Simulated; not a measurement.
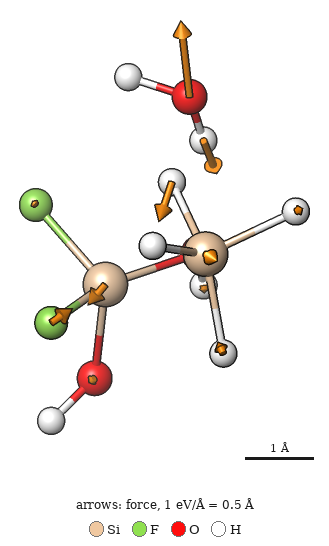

Starting geometry of Si₂H₈O₃F₂ (started from a transition state, displaced along its imaginary mode) with the computed forces as orange arrows. Style: ball-and-stick. Shown from a free direction.

Level of theory: RKS PBE0-D4/def2-TZVP. Set-up: force threshold 0.005 eV/Å; at most 200 steps.

Question: What follows when this structure is relaxed?

Answer: It isn't relaxed: the largest force vector, on an O atom, is 2.55 eV/Å. The final displacements have little in common with the starting forces (cosine between the two patterns 0.17). The largest move after the best rigid fit is that of an H atom, 1.55 Å. Largest moves by element: H 1.55 Å, O 1.29 Å, F 1.03 Å, Si 0.94 Å. Among the contacts that change: Si–Si 2.669 → 4.336 Å, H–Si 2.089 → 3.585 Å, H–Si 1.614 → 1.484 Å, F–Si 1.658 → 1.578 Å. Bond angles that change, for instance: F–Si–O 153.8° → 112.5°, H–Si–H 92.8° → 111.0°, O–Si–O 92.2° → 109.7°. Among other motions, groups turn about O–Si by about 65°. Over 45 accepted moves (49 points after the start) the energy falls by 196.0 kJ/mol. Largest force component: 1.7 eV/Å at the start, 0.0014 eV/Å at the end. The line search rejected the trial steps at points 12, 21, 25, 28 of the run, counted from 0.

A run of the PBE0-D4/def2-TZVP calculation behind this (15 atoms in its input) needed 2.8 min on one NVIDIA H100 GPU, with 4 threads of AMD EPYC 7R13. Command: `dft run in.yaml --threads 4 --pin off --events-out ev --progress --plain --max-ram 66560MiB --backend cuda --devices 0, --max-vram 37GiB`. The host and GPU were shared, and the program was a development build.
